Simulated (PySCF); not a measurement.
```xyz
13

O     0.5953    1.9990   -0.1160
C     1.5550    1.2658   -0.2416
C     1.4856   -0.1276   -0.7072
O     1.9664   -0.6169   -1.6990
Si    0.3055   -1.1654    0.4560
F     0.7496   -0.7027    1.9492
Si   -1.8726   -0.4635    0.0418
O    -1.8601    0.9051   -0.8037
H     2.5417    1.5407    0.1765
H     0.8458   -2.5140    0.3891
H    -2.5569   -0.2896    1.3276
H    -2.5785   -1.4115   -0.8146
H    -1.1812    1.5813   -0.6691
```

Geometry: GFN2-xTB.

Computed with PBE0/pcSseg-1, SCF density, gas phase, non-relativistic (PySCF).

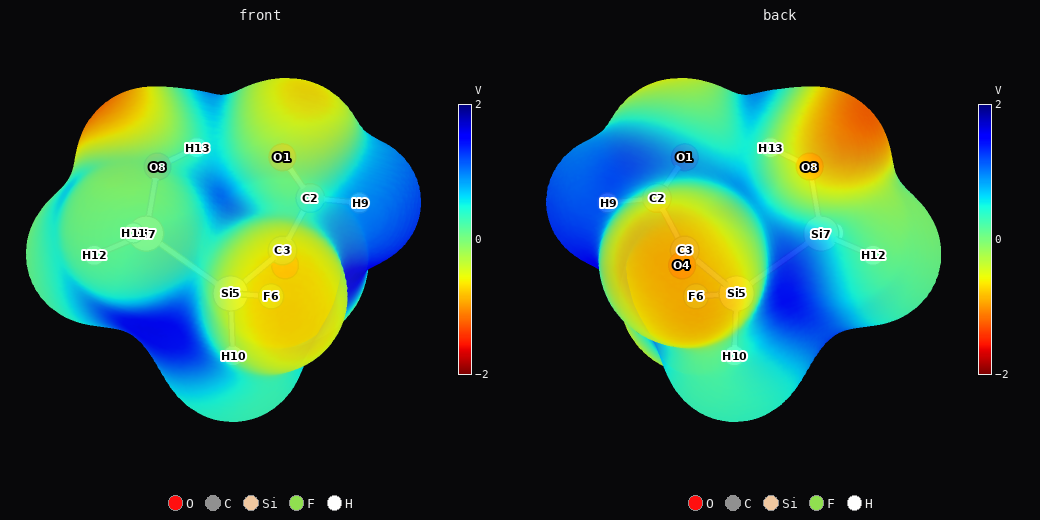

C$_{2}$H$_{5}$FO$_{3}$Si$_{2}$. The molecular electrostatic potential painted on the density surface at 0.001 e/bohr³, seen from the front and from behind; the colour scale runs from red (negative) to blue (positive).

Q: Describe the electrostatic potential map.

A: The most negative region (about −1.2 V, or −28 kcal/mol for a unit charge) lies over O8, the most positive (about +1.6 V, or +37 kcal/mol for a unit charge) over the C, H and Si atoms. O8 is a likely acceptor of a hydrogen bond.

Q: What dipole moment does the calculation give?

A: Its dipole moment is 1.37 D.

Cost: the PBE0/pcSseg-1 NMR shielding run behind this (13 atoms in its input) took 60 s on one thread of Arm Neoverse N1, with a peak memory of 0.82 GiB. The host was shared with other jobs, which can slow a run.
